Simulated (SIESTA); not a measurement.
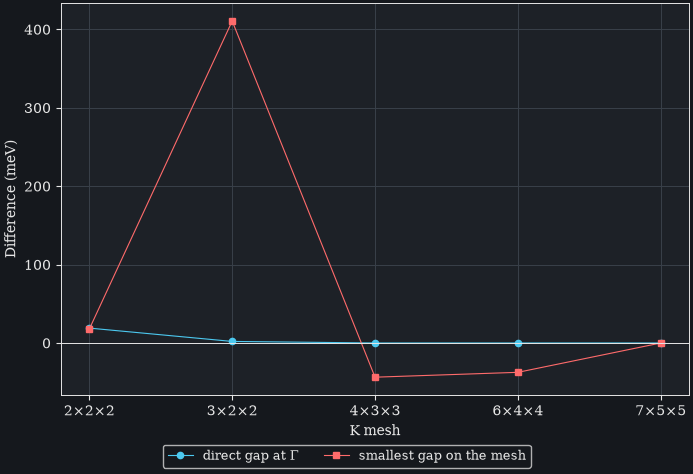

Gaps of HPbNO₄, space group P1 (No. 1), 7 atoms in the cell (a = 4.28 Å, b = 5.61 Å, c = 5.67 Å, α = 100.02°, β = 111.92°, γ = 111.82°) as the k mesh is raised, all else fixed. The plot shows differences from the last run. Method: PBE, PseudoDojo 0.4 standard (PBE files), no spin polarisation, no spin-orbit coupling, Fermi-Dirac smearing of 0.05 eV (SIESTA 5.4.2).

Q: Which k mesh is enough for 10 meV?

A: The direct gap at Γ starts +19 meV from the last run and stays within 10 meV of it from 3×2×2 on. The smallest gap on the mesh also hangs on how near the points fall to the band edges: over the last three meshes it lies between 2.841 and 2.884 eV, so it isn't settled to 10 meV.

| k mesh | direct gap at Γ (eV) | smallest gap on the mesh (eV) |
| --- | --- | --- |
| 2×2×2 | 3.690 | 2.902 |
| 3×2×2 | 3.673 | 3.295 |
| 4×3×3 | 3.671 | 2.841 |
| 6×4×4 | 3.671 | 2.847 |
| 7×5×5 | 3.671 | 2.884 |

The basis of atomic orbitals isn't converged, which shifts gaps and empty levels. Spin-orbit coupling is left out, which matters for Pb. The cell was built by a generator and needn't be a form met in nature.

Time and hardware: 5 timed runs behind this (PBE single point; inputs of 7 atoms) took 34 to 36 s of wall time each (median 34 s), on 4 MPI ranks of Arm Neoverse N1. Launch command: `mpirun -n 4 siesta HPbNO4.fdf > HPbNO4.out 2>&1`. The hosts were shared with other jobs, which can slow a run.
